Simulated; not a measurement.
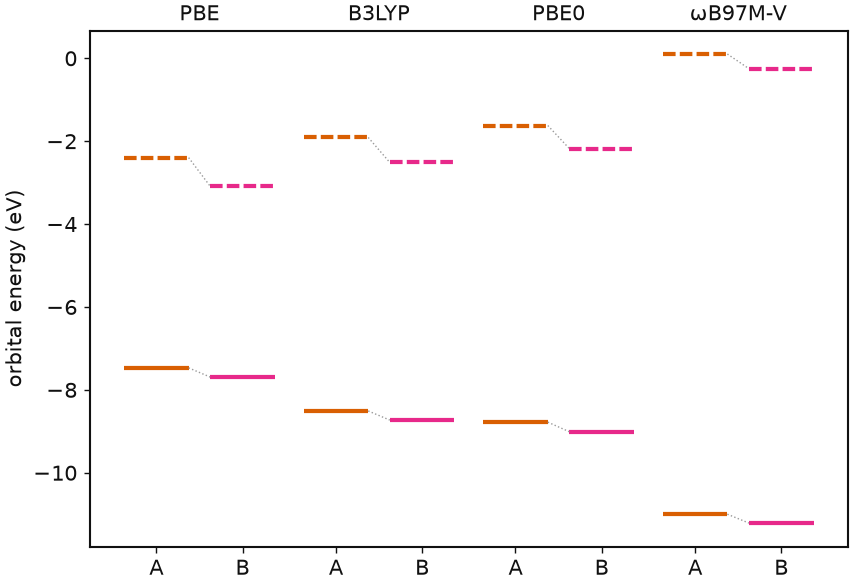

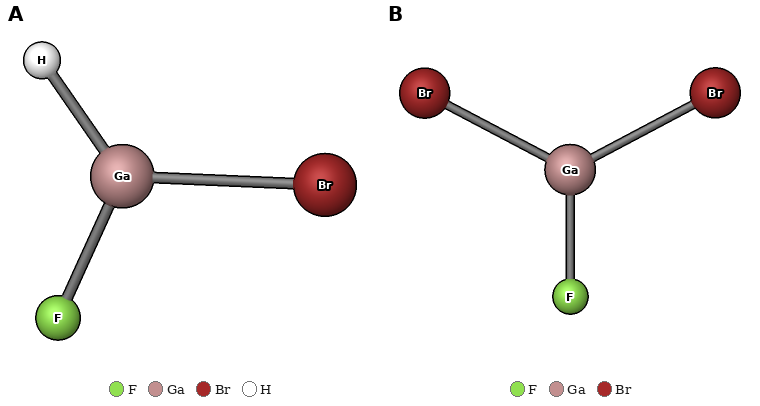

One change: A, GaHBrF (SMILES [F][GaH][Br]), becomes B, GaBr₂F (SMILES [F][Ga]([Br])[Br]). H on Ga is replaced by Br. HOMO (solid) and LUMO (dashed) computed in def2-TZVPP at PBE0-D4/def2-TZVP geometries, both minima by their frequencies, gas phase. Empty levels above zero depend strongly on the basis.

**What does the change do to HOMO and LUMO?**

PBE: the HOMO falls by 0.22 eV, the LUMO falls by 0.69 eV, and the separation goes from 5.07 to 4.60 eV. B3LYP: the HOMO falls by 0.22 eV, the LUMO falls by 0.60 eV, and the separation goes from 6.60 to 6.22 eV. PBE0: the HOMO falls by 0.23 eV, the LUMO falls by 0.56 eV, and the separation goes from 7.16 to 6.83 eV. ωB97M-V: the HOMO falls by 0.21 eV, the LUMO falls by 0.35 eV, and the separation goes from 11.10 to 10.96 eV.

**Do the functionals agree on the effect?**

They agree on the direction for both levels; the HOMO shift lies between −0.23 and −0.21 eV and the LUMO shift between −0.69 and −0.35 eV, while the separations themselves differ by up to 6.4 eV between functionals.
